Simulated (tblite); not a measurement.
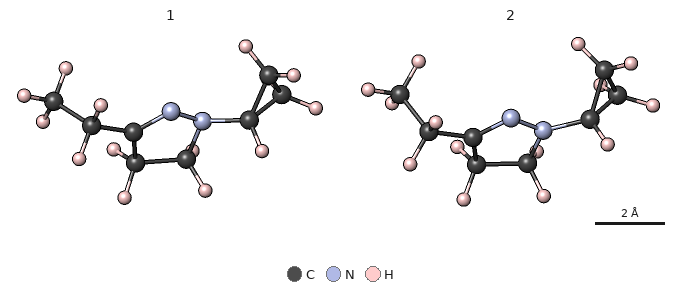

Two geometries of C₈H₁₄N₂, drawn at one scale. One is the start of a relaxation, the other its converged end. A ball-and-stick model, seen at a tilt.

Theory: tblite, GFN2-xTB geometry optimisation, gas phase. 

Q: Which of the two is the end point?

A: Structure 1 is the relaxed one. Over 133 geometry steps the energy falls by 5.75 kcal/mol. The atom that moves furthest after the best rigid fit is an H atom (0.62 Å). Largest moves by element: H 0.62 Å, N 0.37 Å, C 0.27 Å. Among the contacts that change: C–N 1.313 → 1.272 Å, C–C 1.505 → 1.532 Å, C–N 1.444 → 1.471 Å, C–H 1.073 → 1.092 Å. Among the angles between lasting bonds that change: C–N–N 104.9° → 111.0°, C–N–C 124.1° → 118.3°, N–N–C 114.5° → 110.4°.

The GFN2-xTB geometry optimisation behind this (24 atoms in its input) took 0.82 s of wall time on one thread of Intel Xeon 6975P-C, with a peak memory of 0.18 GiB. The host was shared with other jobs, which can slow a run.
